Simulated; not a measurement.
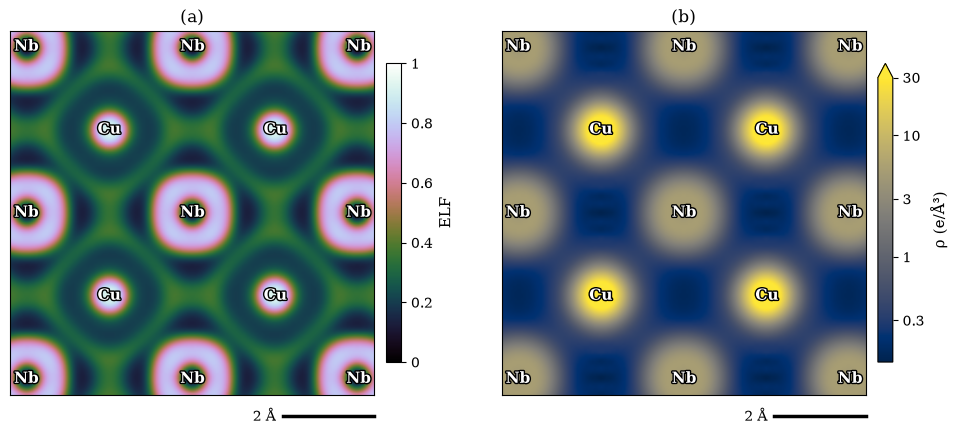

NbCu. (a) ELF; (b) valence pseudo-density on the (001) plane of the conventional cell.

Space group I4/mmm; a generated structure, not necessarily the stable one; computed pressure about 7 GPa in this cell.

Level of theory: Kohn-Sham DFT of a periodic cell, PBE, built-in PAW.

Question: What do the fields say about this system?

Answer: The plane passes through Nb and Cu nuclei. Nb–Cu (2.56 Å): the density is about 0.37 e/Å³ at the midpoint; the ELF is about 0.30 at the midpoint; no localised pair shows between them. Between the atoms the lowest density in this plane is 0.14 e/Å³. The features right at Nb and Cu lie inside the PAW spheres, where the map follows smoothed inner orbitals and isn't to be read closely.

Question: Metal or insulator at this level of theory?

Answer: It is gapless in this calculation (a metal or semimetal).

Run time: the PBE band structure behind this (2 atoms in its input) took 3.3 s of wall time on 2 threads of Arm Neoverse V2, with a peak memory of 0.36 GiB. The host was shared, and the program was a development build.
